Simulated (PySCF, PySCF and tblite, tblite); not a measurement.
**C6H7NO2: a path driven as rotation about a bond, and NMR exchange**

Aim: the barrier and rate of rotation about a bond in C6H7NO2 (`[H]/N=C(/C=C)C(=C)OC=O`), and what it does to NMR lines.

Computed with tblite 0.8.0 (tight binding) and PySCF 2.14.0 (DFT, with response routines of our own); each step states its level. Atoms count from 0 throughout.

## 1. The molecule as given

16 atoms, charge 0, multiplicity 1; geometry from: force field or distance geometry start.

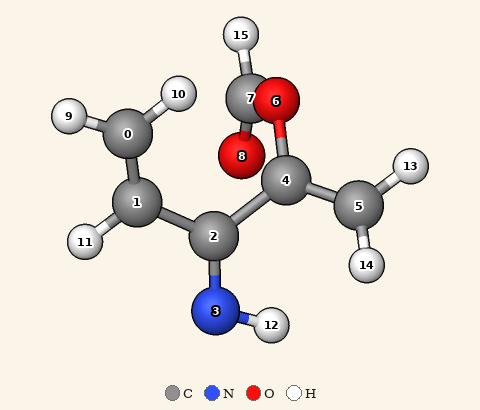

The starting geometry (carbon grey, nitrogen blue, oxygen red, hydrogen white), atoms numbered.

## 2. GFN2-xTB relaxation, start minimum

Job settings and geometry (Å):

```
{"job": {"xc": "GFN2-xTB", "basis": "xTB", "kind": "relax"}, "charge": 0, "multiplicity": 1}
C      1.410600     0.927000    -1.604200
C      1.587600    -0.080600    -0.761400
C      0.541800    -0.838700    -0.018200
N      0.848000    -1.966900     0.502600
C     -0.838200    -0.231500     0.076400
C     -1.907500    -0.996100    -0.203500
O     -0.994500     1.138200     0.348800
C     -0.526100     1.481500     1.595200
O     -0.101900     0.740400     2.470300
H      2.249200     1.385400    -2.094800
H      0.418700     1.315700    -1.856800
H      2.593500    -0.465500    -0.575100
H      0.044100    -2.354000     1.038200
H     -2.900200    -0.582100    -0.175700
H     -1.804500    -2.034400    -0.464200
H     -0.628300     2.570400     1.711000
```

Launch:

```
OMP_NUM_THREADS=1 python ens_run.py task.json out
```

One launch serves the whole session.

The log of the run:

```text
step      E/eV     max force
  0    -744.75415    2.729
  1    -744.86294    2.758
  2    -744.92265    0.663
  3    -744.93329    0.381
  4    -744.93933    0.214
  5    -744.94334    0.151
  6    -744.94823    0.167
  7    -744.95229    0.157
  8    -744.95514    0.116
  9    -744.95671    0.107
 10    -744.95803    0.114
 11    -744.95976    0.125
 12    -744.96122    0.085
 13    -744.96230    0.089
 14    -744.96320    0.068
 15    -744.96408    0.083
 16    -744.96487    0.065
 17    -744.96534    0.052
 18    -744.96576    0.053
 19    -744.96629    0.058
 20    -744.96693    0.062
 21    -744.96755    0.053
 22    -744.96810    0.055
 23    -744.96864    0.053
 24    -744.96916    0.060
 25    -744.96959    0.060
 26    -744.96994    0.052
 27    -744.97031    0.046
 28    -744.97079    0.056
 29    -744.97130    0.054
 30    -744.97172    0.046
 31    -744.97210    0.054
 32    -744.97254    0.062
 33    -744.97312    0.061
 34    -744.97385    0.069
 35    -744.97464    0.077
 36    -744.97544    0.081
 37    -744.97624    0.072
 38    -744.97702    0.078
 39    -744.97782    0.086
 40    -744.97884    0.085
 41    -744.98036    0.117
 42    -744.98250    0.158
 43    -744.98505    0.160
 44    -744.98771    0.139
 45    -744.99005    0.119
 46    -744.98320    0.893
 47    -744.99250    0.127
 48    -744.99330    0.076
 49    -744.99458    0.119
 50    -744.99496    0.071
 51    -744.99567    0.077
 52    -744.99610    0.086
 53    -744.99662    0.065
 54    -744.99719    0.075
 55    -744.99803    0.085
 56    -744.99881    0.082
 57    -744.99933    0.056
 58    -744.99974    0.051
 59    -745.00036    0.073
 60    -745.00116    0.076
 61    -745.00181    0.054
 62    -745.00213    0.042
 63    -745.00229    0.054
 64    -745.00242    0.032
 65    -745.00253    0.057
 66    -745.00261    0.022
 67    -745.00265    0.017
 68    -745.00267    0.017
 69    -745.00271    0.015
 70    -745.00276    0.021
 71    -745.00280    0.021
 72    -745.00284    0.019
 73    -745.00288    0.017
 74    -745.00293    0.016
 75    -745.00299    0.018
 76    -745.00305    0.017
 77    -745.00309    0.016
 78    -745.00312    0.013
 79    -745.00316    0.010
 80    -745.00317    0.011
 81    -745.00318    0.007
 82    -745.00319    0.005
 83    -745.00319    0.005
 84    -745.00320    0.003
 85    -745.00320    0.003
```

The energy fell by 0.249 eV, and the atoms moved 0.27 Å (root mean square).

## 3. Relaxed scan, rotation

Job settings and geometry (Å):

```
{"job": {"xc": "GFN2-xTB", "basis": "xTB", "coordinate": [["t", [2, 4, 6, 7], 0.5], ["t", [5, 4, 6, 7], 0.5]], "kind": "drive"}, "charge": 0, "multiplicity": 1}
C      1.311656     0.947567    -1.412039
C      1.534765    -0.062791    -0.581894
C      0.488706    -0.860376     0.057988
N      0.803563    -1.995723     0.517607
C     -0.901121    -0.314211     0.076067
C     -1.960638    -1.026267    -0.285446
O     -1.093687     1.013693     0.465557
C     -0.324419     1.533331     1.412531
O      0.534979     0.983976     2.030853
H      2.124393     1.485073    -1.869984
H      0.318526     1.272518    -1.680064
H      2.536432    -0.392589    -0.350130
H      0.045828    -2.516007     0.953359
H     -2.951643    -0.609064    -0.262159
H     -1.848951    -2.035506    -0.637763
H     -0.625991     2.585320     1.554107
```

The log of the run:

```text
point  coordinate     E/eV
  0     70.100     -744.99090
  1     85.100     -744.97261
  2    100.200     -744.95936
  3    115.400     -744.96696
  4    130.200     -744.97011
  5    145.200     -744.97262
  6    160.200     -744.96062
  7    175.300     -744.95385
  8    190.400     -744.95920
  9    205.400     -744.97156
 10    220.300     -744.98089
 11    235.200     -744.98181
```

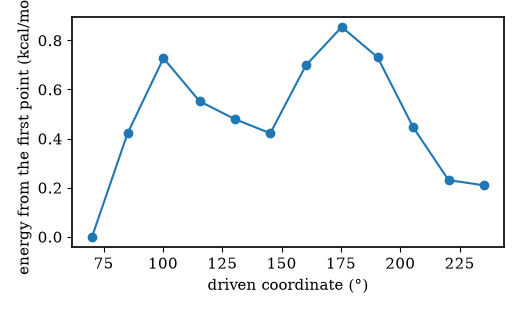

Energy along the scan.

## 4. Nudged elastic band, leg 1

Changed since step 3:

```diff
@@ -1,2 +1,2 @@
-{"job": {"xc": "GFN2-xTB", "basis": "xTB", "coordinate": [["t", [2, 4, 6, 7], 0.5], ["t", [5, 4, 6, 7], 0.5]], "kind": "drive"}, "charge": 0, "multiplicity": 1}
+{"job": {"xc": "GFN2-xTB", "basis": "xTB", "kind": "neb"}, "charge": 0, "multiplicity": 1}
 C      1.311656     0.947567    -1.412039
```

The log of the run:

```text
image   E - E0 / eV
  0       0.0000
  1       0.0221
  2       0.0430
  3       0.0481
  4       0.0358
  5       0.0370
  6       0.0248
```

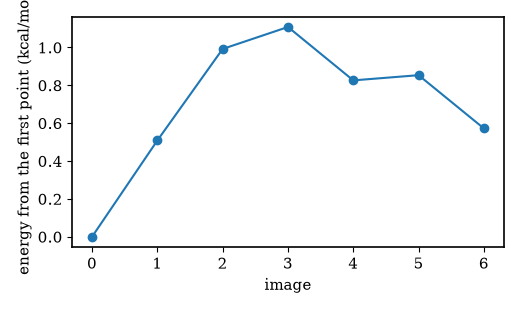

Energy along the band.

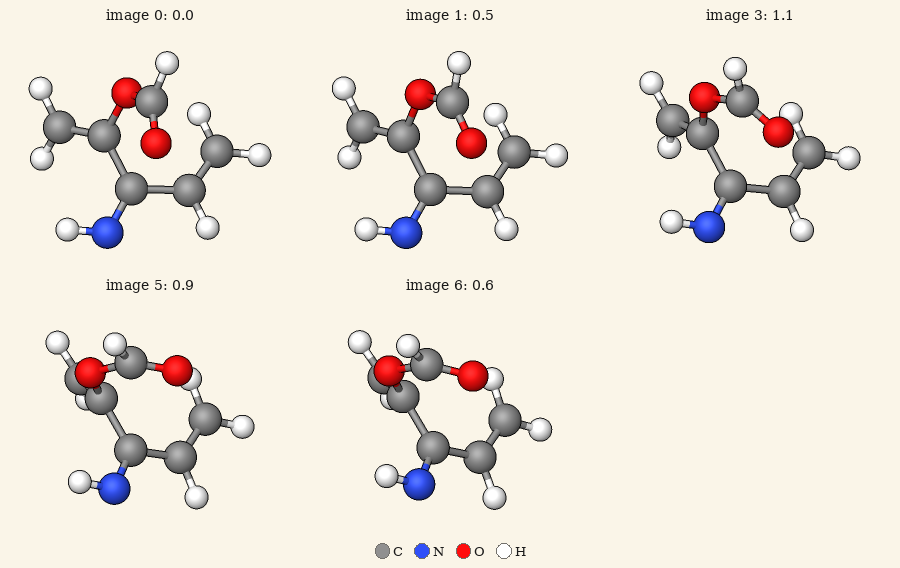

Images along the band, with energies in kcal/mol.

## 5. Saddle search, leg 1

Job settings and geometry (Å):

```
{"job": {"xc": "GFN2-xTB", "basis": "xTB", "kind": "saddle"}, "charge": 0, "multiplicity": 1}
C      1.220642     0.701410    -1.603776
C      1.498257    -0.231646    -0.702631
C      0.515408    -0.807615     0.208781
N      0.873335    -1.756296     0.963999
C     -0.893436    -0.290932     0.152289
C     -1.808704    -0.786208    -0.668161
O     -1.294031     0.688693     1.061777
C     -0.406300     1.453513     1.679874
O      0.780727     1.444619     1.557202
H      1.982147     1.103527    -2.248773
H      0.225943     1.099411    -1.728750
H      2.494601    -0.628157    -0.578021
H      0.153855    -2.135055     1.576482
H     -2.824455    -0.432867    -0.646119
H     -1.555862    -1.556058    -1.372915
H     -0.962126     2.133660     2.348742
```

The log of the run:

```text
step      E/eV     max force
  0    -744.95514   0.0344
  1    -744.95904   0.1927
  2    -744.95695   0.0288
  3    -744.95890   0.0722
  4    -744.95771   0.0252
  5    -744.95862   0.0392
  6    -744.95949   0.0254
  7    -744.95988   0.0691
  8    -744.95977   0.0124
  9    -744.95991   0.0210
 10    -744.95991   0.0070
 11    -744.95991   0.0000
lowest wavenumbers (cm-1): -42.6 73.6 113.0 148.0 159.1 238.1
```

Point group C1; 1 imaginary mode, 43i cm⁻¹, carried by O6, C5, O8, C7. Steps downhill from it reached both ends.

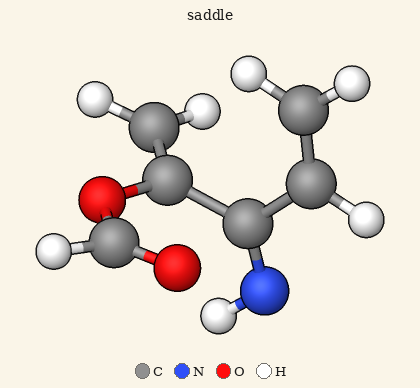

The saddle point.

## 6. Nudged elastic band, leg 2

Job settings and geometry (Å):

```
{"job": {"xc": "GFN2-xTB", "basis": "xTB", "kind": "neb"}, "charge": 0, "multiplicity": 1}
C      1.222437     0.455111    -1.832924
C      1.465384    -0.420136    -0.866153
C      0.563949    -0.719524     0.241332
N      1.018936    -1.396045     1.210678
C     -0.853322    -0.255508     0.175791
C     -1.680255    -0.503264    -0.829576
O     -1.355577     0.342506     1.338012
C     -0.624974     1.283039     1.927907
O      0.405901     1.740505     1.540875
H      1.948986     0.652764    -2.602484
H      0.304155     1.016063    -1.884761
H      2.407447    -0.945448    -0.804853
H      0.364225    -1.573028     1.970548
H     -2.716342    -0.215747    -0.783970
H     -1.337696    -1.021387    -1.705739
H     -1.148616     1.593097     2.848179
```

The log of the run:

```text
image   E - E0 / eV
  0       0.0000
  1       0.0172
  2       0.0250
  3       0.0161
  4       0.0022
  5      -0.0042
  6      -0.0121
```

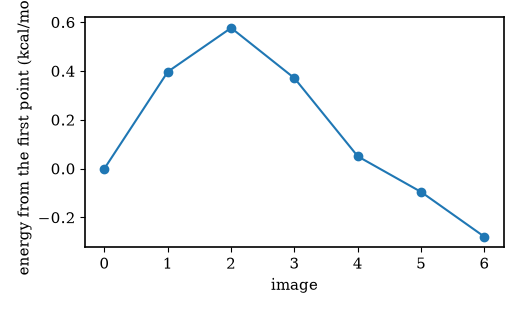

Energy along the band.

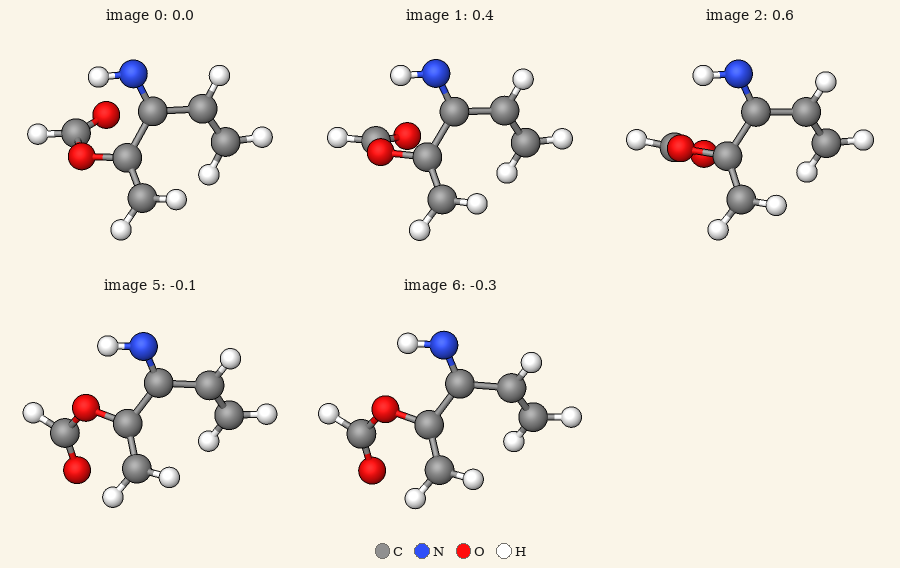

Images along the band, with energies in kcal/mol.

## 7. Saddle search, leg 2

Job settings and geometry (Å):

```
{"job": {"xc": "GFN2-xTB", "basis": "xTB", "kind": "saddle"}, "charge": 0, "multiplicity": 1}
C      1.287944     0.409456    -1.785895
C      1.491849    -0.581653    -0.927023
C      0.649123    -0.872464     0.230808
N      1.137747    -1.581480     1.158934
C     -0.737925    -0.327984     0.275423
C     -1.604629    -0.352213    -0.724203
O     -1.136412     0.125935     1.548584
C     -0.877757     1.392496     1.843118
O     -0.377928     2.204023     1.126474
H      1.977718     0.596663    -2.590910
H      0.453140     1.085257    -1.702505
H      2.367869    -1.212040    -0.992459
H      0.518632    -1.737352     1.952680
H     -2.609668     0.016757    -0.606407
H     -1.320482    -0.748623    -1.681125
H     -1.219219     1.583224     2.874504
```

The log of the run:

```text
step      E/eV     max force
  0    -744.95339   0.0571
  1    -744.95504   0.0668
  2    -744.95520   0.0066
  3    -744.95521   0.0041
lowest wavenumbers (cm-1): -36.3 39.4 110.1 145.5 175.0 222.2
```

Point group C1; 1 imaginary mode, 36i cm⁻¹, carried by O8, O6, N3, C5. Steps downhill from it reached both ends.

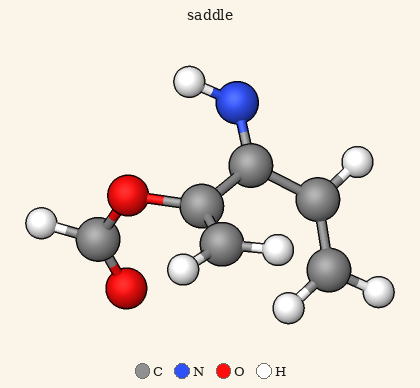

The saddle point.

## 8. Shieldings, start: PBE0/pcSseg-1

Job settings and geometry (Å):

```
{"job": {"kind": "nmr", "xc": "PBE0", "basis": "pcSseg-1", "pop": false}, "charge": 0, "multiplicity": 1}
C      1.311656     0.947567    -1.412039
C      1.534765    -0.062791    -0.581894
C      0.488706    -0.860376     0.057988
N      0.803563    -1.995723     0.517607
C     -0.901121    -0.314211     0.076067
C     -1.960638    -1.026267    -0.285446
O     -1.093687     1.013693     0.465557
C     -0.324419     1.533331     1.412531
O      0.534979     0.983976     2.030853
H      2.124393     1.485073    -1.869984
H      0.318526     1.272518    -1.680064
H      2.536432    -0.392589    -0.350130
H      0.045828    -2.516007     0.953359
H     -2.951643    -0.609064    -0.262159
H     -1.848951    -2.035506    -0.637763
H     -0.625991     2.585320     1.554107
```

The log of the run:

```text
coarse grid: 14096 points
cycle   1  E = -437.1863094297  dE =  1.615e+00  |g| = 9.398e-01  |ddm| = 3.779e+00
cycle   2  E = -436.7464181726  dE =  4.399e-01  |g| = 1.776e+00  |ddm| = 1.964e+00
cycle   3  E = -437.3442443030  dE = -5.978e-01  |g| = 2.974e-01  |ddm| = 1.406e+00
cycle   4  E = -437.3601589164  dE = -1.591e-02  |g| = 9.551e-02  |ddm| = 2.610e-01
cycle   5  E = -437.3615975109  dE = -1.439e-03  |g| = 2.520e-02  |ddm| = 6.976e-02
cycle   6  E = -437.3617365963  dE = -1.391e-04  |g| = 7.938e-03  |ddm| = 2.848e-02
cycle   7  E = -437.3617480009  dE = -1.140e-05  |g| = 3.679e-03  |ddm| = 8.606e-03
cycle   8  E = -437.3617507374  dE = -2.736e-06  |g| = 7.263e-04  |ddm| = 3.206e-03
final grid: 138264 points
cycle   9  E = -437.4349802029  dE = -3.306e-05  |g| = 1.319e-02  |ddm| = 3.875e-02
cycle  10  E = -437.4349440877  dE =  3.612e-05  |g| = 1.960e-02  |ddm| = 2.088e-02
cycle  11  E = -437.4350119229  dE = -6.784e-05  |g| = 2.421e-03  |ddm| = 1.231e-02
cycle  12  E = -437.4350130792  dE = -1.156e-06  |g| = 5.968e-04  |ddm| = 1.994e-03
cycle  13  E = -437.4350131387  dE = -5.948e-08  |g| = 1.504e-04  |ddm| = 4.709e-04
cycle  14  E = -437.4350131426  dE = -3.954e-09  |g| = 5.723e-05  |ddm| = 1.611e-04
cycle  15  E = -437.4350131433  dE = -6.301e-10  |g| = 2.388e-05  |ddm| = 6.390e-05
converged SCF energy = -437.4350131433

GIAO shielding tensors (ppm)
atom      isotropic    diamagn.    paramagn.     s11        s22        s33       span
  0 C       56.936     257.098    -200.162    -59.674     60.735    169.746    229.420
  1 C       38.347     254.933    -216.586    -79.091     50.278    143.854    222.945
  2 C       11.759     252.366    -240.607    -96.694     15.185    116.785    213.479
  3 N      -99.809     321.587    -421.396   -450.730    -59.764    211.065    661.795
  4 C       21.601     259.596    -237.995    -98.565     53.826    109.543    208.107
  5 C       75.483     255.029    -179.547    -25.472     88.569    163.352    188.824
  6 O       72.641     402.364    -329.722    -80.222    119.225    178.921    259.143
  7 C       24.909     246.856    -221.946    -83.941     76.182     82.487    166.428
  8 O     -131.896     402.019    -533.915   -428.920   -247.304    280.537    709.458
  9 H       25.781      29.043      -3.262     23.564     25.461     28.316      4.752
 10 H       25.848      33.326      -7.478     22.425     25.277     29.842      7.417
 11 H       24.814      31.078      -6.265     22.851     24.058     27.531      4.679
 12 H       20.323      34.394     -14.072      9.009     24.528     27.431     18.422
 13 H       26.332      30.515      -4.184     23.634     25.180     30.181      6.548
 14 H       26.374      31.830      -5.455     23.280     25.830     30.013      6.733
 15 H       23.874      26.796      -2.922     19.650     23.720     28.251      8.601
```

Run time: 74 s. Hardware: 1 thread of Intel Xeon at 2.50GHz, shared host; peak memory 0.86 GiB.

This run: HOMO -7.56 eV, LUMO -1.46 eV; dipole 3.27 D.

## 9. Shieldings, saddle of leg 2: PBE0/pcSseg-1

Job settings and geometry (Å):

```
{"job": {"kind": "nmr", "xc": "PBE0", "basis": "pcSseg-1", "pop": false}, "charge": 0, "multiplicity": 1}
C      1.295908     0.417143    -1.774546
C      1.475715    -0.600019    -0.942304
C      0.648458    -0.867041     0.232572
N      1.152152    -1.545552     1.175923
C     -0.740956    -0.330854     0.268898
C     -1.601009    -0.354930    -0.737070
O     -1.147469     0.118806     1.541099
C     -0.883479     1.382489     1.844170
O     -0.371348     2.194187     1.136156
H      1.969033     0.591753    -2.596639
H      0.493624     1.125328    -1.650338
H      2.321070    -1.266139    -1.039516
H      0.544751    -1.684016     1.981554
H     -2.611519    -0.001509    -0.620190
H     -1.316110    -0.749731    -1.694676
H     -1.228822     1.570085     2.874905
```

The log of the run:

```text
coarse grid: 14096 points
cycle   1  E = -437.1908620485  dE =  1.592e+00  |g| = 9.347e-01  |ddm| = 3.795e+00
cycle   2  E = -436.7823766292  dE =  4.085e-01  |g| = 1.733e+00  |ddm| = 1.869e+00
cycle   3  E = -437.3476016027  dE = -5.652e-01  |g| = 2.863e-01  |ddm| = 1.334e+00
cycle   4  E = -437.3619944002  dE = -1.439e-02  |g| = 9.555e-02  |ddm| = 2.396e-01
cycle   5  E = -437.3633492802  dE = -1.355e-03  |g| = 2.942e-02  |ddm| = 6.255e-02
cycle   6  E = -437.3635231938  dE = -1.739e-04  |g| = 1.243e-02  |ddm| = 3.423e-02
cycle   7  E = -437.3635567895  dE = -3.360e-05  |g| = 3.430e-03  |ddm| = 1.265e-02
cycle   8  E = -437.3635591307  dE = -2.341e-06  |g| = 7.046e-04  |ddm| = 3.193e-03
final grid: 138264 points
cycle   9  E = -437.4366514600  dE = -3.247e-05  |g| = 1.310e-02  |ddm| = 3.479e-02
cycle  10  E = -437.4366184818  dE =  3.298e-05  |g| = 1.906e-02  |ddm| = 2.030e-02
cycle  11  E = -437.4366829757  dE = -6.449e-05  |g| = 2.325e-03  |ddm| = 1.160e-02
cycle  12  E = -437.4366840092  dE = -1.034e-06  |g| = 6.224e-04  |ddm| = 1.804e-03
cycle  13  E = -437.4366840755  dE = -6.638e-08  |g| = 1.698e-04  |ddm| = 5.053e-04
cycle  14  E = -437.4366840810  dE = -5.426e-09  |g| = 4.910e-05  |ddm| = 1.642e-04
cycle  15  E = -437.4366840815  dE = -4.837e-10  |g| = 1.935e-05  |ddm| = 4.718e-05
converged SCF energy = -437.4366840815

GIAO shielding tensors (ppm)
atom      isotropic    diamagn.    paramagn.     s11        s22        s33       span
  0 C       49.436     258.417    -208.981    -70.466     48.346    170.427    240.893
  1 C       39.820     255.809    -215.989    -72.469     51.444    140.484    212.953
  2 C       11.672     252.047    -240.375    -93.160     12.934    115.242    208.402
  3 N      -88.849     320.971    -409.821   -435.428    -77.000    245.879    681.307
  4 C       27.703     261.191    -233.488    -82.613     68.853     96.869    179.483
  5 C       68.666     256.818    -188.152    -32.347     74.840    163.505    195.852
  6 O       75.558     404.231    -328.673    -69.022    119.765    175.932    244.954
  7 C       22.797     246.146    -223.349    -84.246     73.245     79.392    163.638
  8 O     -120.472     403.440    -523.912   -401.056   -244.232    283.873    684.930
  9 H       25.381      28.965      -3.584     23.093     25.274     27.774      4.681
 10 H       24.967      33.991      -9.024     22.041     24.185     28.675      6.634
 11 H       24.791      30.456      -5.665     22.981     23.756     27.637      4.655
 12 H       20.498      34.351     -13.853      9.747     23.286     28.463     18.715
 13 H       26.107      30.813      -4.706     22.796     25.656     29.869      7.073
 14 H       26.060      32.611      -6.552     22.915     25.614     29.650      6.735
 15 H       23.697      26.294      -2.596     19.811     23.543     27.738      7.927
```

Run time: 98 s. Hardware: 1 thread of Intel Xeon at 2.50GHz, shared host; peak memory 0.87 GiB.

This run: HOMO -7.59 eV, LUMO -1.55 eV; dipole 2.33 D.

The fields below are evaluated on a grid from the run's orbitals.

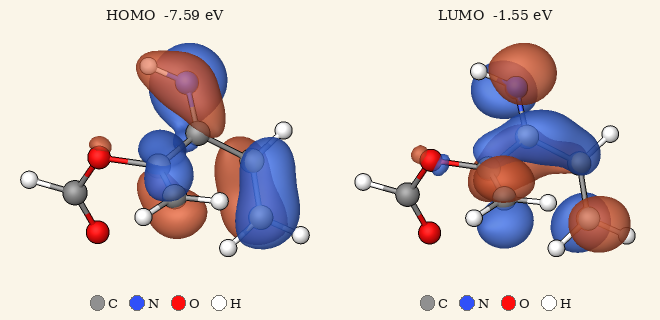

Frontier orbitals at PBE0/pcSseg-1; each surface holds 70 % of the orbital's density, blue and red mark the sign.

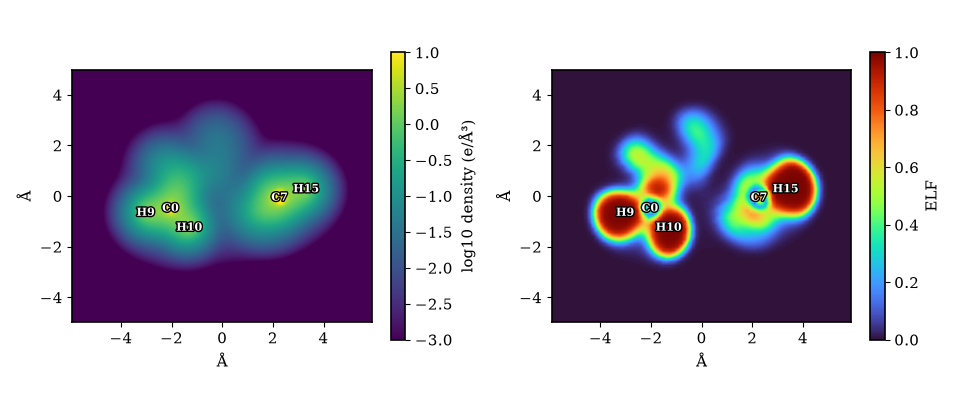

Density (left) and ELF (right) in a plane through or near 5 of the atoms.

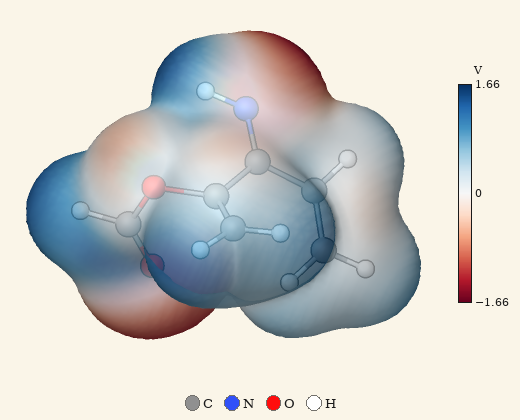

The potential that a unit positive charge feels on the 0.002 e/bohr³ surface, from -1.66 V near N3 to 1.31 V near H15.

[end of part 1 of 2]
